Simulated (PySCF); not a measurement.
# tert-butyl ethyl ether (C6H14O): runs on many settings, part 3 of 3

PySCF 2.14.0. Atoms count from 0. Earlier steps stand in the parts before.

## 5. NMR shieldings: PW91/pcSseg-1

Job settings and geometry (Å):

```
{"job": {"kind": "nmr", "xc": "PW91", "basis": "pcSseg-1", "pop": true, "scf": {"aux": "def2-universal-jkfit"}}, "charge": 0, "multiplicity": 1}
C      2.903521    -0.186505     0.241393
C      1.491517    -0.530252    -0.211217
O      0.605388     0.338854     0.458273
C     -0.791116     0.212999     0.198706
C     -1.423692     1.295406     1.079580
C     -1.129034     0.486995    -1.273700
C     -1.329400    -1.165250     0.607316
H      2.987410    -0.311164     1.317078
H      3.621216    -0.836100    -0.252074
H      3.128752     0.847587    -0.002980
H      1.414136    -0.405784    -1.300751
H      1.271412    -1.579278     0.033499
H     -1.029818     2.268332     0.799861
H     -1.172883     1.112640     2.120497
H     -2.503731     1.299538     0.966261
H     -0.781669    -0.319127    -1.916260
H     -2.205989     0.573887    -1.389853
H     -0.664861     1.417033    -1.593890
H     -0.977529    -1.941979    -0.067776
H     -1.007112    -1.404724     1.617816
H     -2.415438    -1.156166     0.578115
```

With the program's defaults for keys left out, this is: GIAO PW91/pcSseg-1 NMR shielding, non-relativistic, gas phase.

The log of the run:

```text
final grid: 153664 points
cycle   1  E = -311.9308496601  dE =  3.929e-01  |g| = 8.861e-01  |ddm| = 3.775e+00
cycle   2  E = -311.5267345251  dE =  4.041e-01  |g| = 1.614e+00  |ddm| = 3.231e+00
cycle   3  E = -312.0960119948  dE = -5.693e-01  |g| = 2.820e-01  |ddm| = 2.679e+00
cycle   4  E = -312.1112923856  dE = -1.528e-02  |g| = 5.861e-02  |ddm| = 2.807e-01
cycle   5  E = -312.1120115295  dE = -7.191e-04  |g| = 1.115e-02  |ddm| = 5.444e-02
cycle   6  E = -312.1120338756  dE = -2.235e-05  |g| = 6.078e-03  |ddm| = 1.719e-02
cycle   7  E = -312.1120421020  dE = -8.226e-06  |g| = 9.190e-04  |ddm| = 5.590e-03
cycle   8  E = -312.1120422897  dE = -1.876e-07  |g| = 2.446e-04  |ddm| = 1.098e-03
cycle   9  E = -312.1120423027  dE = -1.308e-08  |g| = 9.227e-05  |ddm| = 3.423e-04
cycle  10  E = -312.1120423049  dE = -2.134e-09  |g| = 1.120e-05  |ddm| = 8.821e-05
cycle  11  E = -312.1120423049  dE = -2.922e-11  |g| = 3.961e-06  |ddm| = 1.763e-05
converged SCF energy = -312.1120423049

GIAO shielding tensors (ppm)
atom      isotropic    diamagn.    paramagn.     s11        s22        s33       span
  0 C      162.464     246.429     -83.964    147.158    158.459    181.776     34.618
  1 C      118.112     246.828    -128.716     93.608    101.278    159.450     65.842
  2 O      227.647     401.122    -173.475    195.376    200.060    287.504     92.128
  3 C      103.135     241.265    -138.130     77.915     84.378    147.112     69.197
  4 C      146.687     247.816    -101.130    123.887    133.799    182.374     58.487
  5 C      153.866     249.775     -95.909    128.724    149.208    183.665     54.942
  6 C      154.004     249.633     -95.630    128.897    149.365    183.748     54.851
  7 H       30.304      29.886       0.418     26.494     28.820     35.596      9.102
  8 H       30.575      27.864       2.711     26.693     27.795     37.237     10.544
  9 H       30.302      30.011       0.291     26.493     28.817     35.595      9.102
 10 H       27.854      32.907      -5.053     22.520     28.941     32.101      9.581
 11 H       27.851      32.770      -4.919     22.514     28.935     32.104      9.590
 12 H       30.248      31.335      -1.087     27.331     28.168     35.244      7.913
 13 H       30.249      31.276      -1.027     27.329     28.158     35.260      7.931
 14 H       30.743      31.045      -0.302     27.376     28.439     36.413      9.037
 15 H       29.870      32.565      -2.696     26.258     28.851     34.500      8.242
 16 H       30.558      31.600      -1.042     27.379     28.526     35.768      8.389
 17 H       30.593      32.096      -1.503     27.725     27.876     36.178      8.453
 18 H       29.874      32.463      -2.589     26.259     28.863     34.499      8.240
 19 H       30.601      31.906      -1.305     27.725     27.882     36.197      8.472
 20 H       30.564      31.446      -0.883     27.379     28.530     35.782      8.403
```

Run time: 36 s. Hardware: 1 thread of Intel Xeon Platinum 8488C, shared host; peak memory 0.83 GiB.

In short: δ C3 78.3, C1 63.4, C4 30.0, C0 19.0, H10 3.80, H12 1.29 ppm (means over like atoms).

## 6. NMR shieldings: HF/6-311G**

Same as in step 5 but for these lines:

```diff
@@ -1,2 +1,2 @@
-{"job": {"kind": "nmr", "xc": "PW91", "basis": "pcSseg-1", "pop": true, "scf": {"aux": "def2-universal-jkfit"}}, "charge": 0, "multiplicity": 1}
+{"job": {"kind": "nmr", "xc": "HF", "basis": "6-311G**", "pop": true}, "charge": 0, "multiplicity": 1}
 C      2.903521    -0.186505     0.241393
```

With the program's defaults for keys left out, this is: GIAO HF/6-311G** NMR shielding, non-relativistic, gas phase.

The log of the run:

```text
final grid: 153664 points
cycle   1  E = -310.1873561152  dE =  1.266e+00  |g| = 6.229e-01  |ddm| = 3.127e+00
cycle   2  E = -310.2744558515  dE = -8.710e-02  |g| = 3.267e-01  |ddm| = 6.275e-01
cycle   3  E = -310.2936323656  dE = -1.918e-02  |g| = 8.465e-02  |ddm| = 2.615e-01
cycle   4  E = -310.2955112171  dE = -1.879e-03  |g| = 1.375e-02  |ddm| = 7.973e-02
cycle   5  E = -310.2955679019  dE = -5.668e-05  |g| = 3.617e-03  |ddm| = 2.101e-02
cycle   6  E = -310.2955721536  dE = -4.252e-06  |g| = 7.972e-04  |ddm| = 4.706e-03
cycle   7  E = -310.2955724444  dE = -2.909e-07  |g| = 2.418e-04  |ddm| = 1.928e-03
cycle   8  E = -310.2955724694  dE = -2.491e-08  |g| = 8.668e-05  |ddm| = 4.724e-04
cycle   9  E = -310.2955724725  dE = -3.134e-09  |g| = 1.667e-05  |ddm| = 1.571e-04
cycle  10  E = -310.2955724726  dE = -1.396e-10  |g| = 4.486e-06  |ddm| = 3.381e-05
converged SCF energy = -310.2955724726

GIAO shielding tensors (ppm)
atom      isotropic    diamagn.    paramagn.     s11        s22        s33       span
  0 C      177.110     241.826     -64.717    162.607    174.763    193.960     31.353
  1 C      141.972     241.425     -99.452    119.654    129.859    176.404     56.750
  2 O      285.178     393.660    -108.482    254.602    264.912    336.019     81.417
  3 C      131.077     235.630    -104.554    110.223    114.582    168.425     58.202
  4 C      163.768     243.848     -80.080    143.649    153.970    193.686     50.037
  5 C      169.382     246.263     -76.881    150.389    163.562    194.196     43.807
  6 C      169.499     246.163     -76.664    150.534    163.709    194.255     43.722
  7 H       31.088      29.831       1.257     26.758     29.633     36.873     10.115
  8 H       31.519      28.919       2.600     27.246     28.491     38.819     11.573
  9 H       31.086      29.873       1.214     26.758     29.629     36.872     10.114
 10 H       29.185      32.557      -3.372     23.350     30.751     33.456     10.106
 11 H       29.183      32.508      -3.325     23.344     30.746     33.457     10.113
 12 H       31.064      31.132      -0.068     27.454     29.006     36.732      9.278
 13 H       31.066      31.153      -0.087     27.453     28.995     36.749      9.296
 14 H       31.673      31.680      -0.006     27.837     29.156     38.027     10.190
 15 H       30.980      32.315      -1.335     27.093     29.798     36.050      8.958
 16 H       31.548      32.223      -0.675     27.774     29.344     37.526      9.753
 17 H       31.329      31.874      -0.545     28.028     28.592     37.367      9.340
 18 H       30.985      32.227      -1.242     27.094     29.812     36.050      8.955
 19 H       31.337      31.781      -0.443     28.026     28.601     37.385      9.360
 20 H       31.554      32.090      -0.536     27.775     29.345     37.542      9.766
```

It took 14 s on 1 thread of Intel Xeon Platinum 8488C, shared host; peak memory 0.94 GiB.

Key values: δ C3 65.0, C1 54.1, C4 28.5, C0 19.0, H10 3.31, H7 1.27 ppm (means over like atoms).

## 7. Run by run: NMR shifts

Shifts (ppm) of some atoms, chosen among heavy atoms and hydrogens apart, means over like atoms, with basis size and wall time:

| run | C3 | C1 | C4 | C0 | H10 | H12 | O2 | functions | time |
| --- | --- | --- | --- | --- | --- | --- | --- | --- | --- |
| PBE0/pcSseg-1 | 74.5 | 60.5 | 29.6 | 18.6 | 3.58 | 1.24 | 90.2 | 189 | 36 s |
| PW91/pcSseg-1 | 78.3 | 63.4 | 30.0 | 19.0 | 3.80 | 1.29 | 108.5 | 189 | 36 s |
| HF/6-311G** | 65.0 | 54.1 | 28.5 | 19.0 | 3.31 | 1.22 | 57.0 | 210 | 14 s |

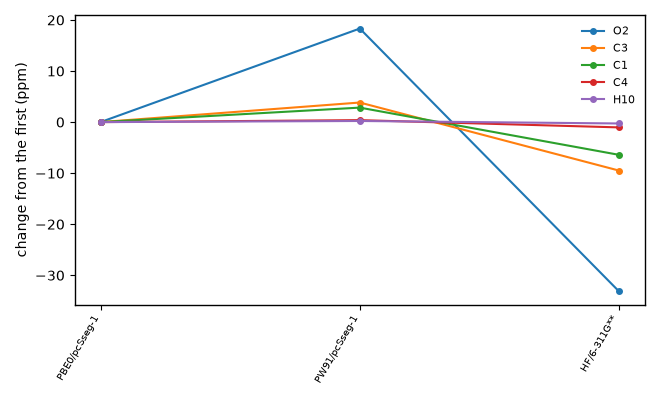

How five of the tabulated atoms move from run to run.

## 8. Results

What follows sums up all 3 parts.

```
                                                               quantity                                            value
13C shifts against TMS (PBE0/pcSseg-1, means over atoms taken as alike)                       74.5, 60.5, 29.6, 18.6 ppm
 1H shifts against TMS (PBE0/pcSseg-1, means over atoms taken as alike)                             3.58, 1.25, 1.24 ppm
                                 17O shifts against H2O (PBE0/pcSseg-1)                                         90.2 ppm
                                  surface potential, least and greatest                               -1.54 V and 0.62 V
                                        lowest singlet (PBE0/def2-SVPD)                      6.83 eV (181 nm), f = 0.001
                               brightest single state of those computed                      state 5, 8.11 eV, f = 0.018
                                                         lowest triplet                                          6.74 eV
                                               range of the shift of O2                                57.0 to 108.5 ppm
                                          property runs in this session  5, of which 0 failed and 1 gave unsound results
```

In words: Single values in the summary come from the first run of each kind that ended normally (PBE0/pcSseg-1; PBE0/def2-SVPD), which need not be the best level. H10, H11 (mean) (hydrogen on an sp3 CH2 bonded to O) lies farthest downfield among hydrogen, at 3.58 ppm; its carbon carries O, hence the downfield position. At PBE0/pcSseg-1: The widest tensor belongs to O2: span 92 ppm, with a paramagnetic part of -156 ppm. The first singlet state (HOMO→LUMO 0.98) lies at 6.83 eV and is weak; of the 6 states computed, the strongest absorption comes from state 5 at 8.11 eV. The lowest triplet lies 0.09 eV below the lowest singlet (triplets in Tamm-Dancoff, singlets in full TDDFT). States above −ε(HOMO) lie where TDDFT describes them poorly and they hang on the basis; the brightest is among them. Across the 3 runs the shift of O2 moves most, between 57.0 (HF/6-311G**) and 108.5 ppm (PW91/pcSseg-1).
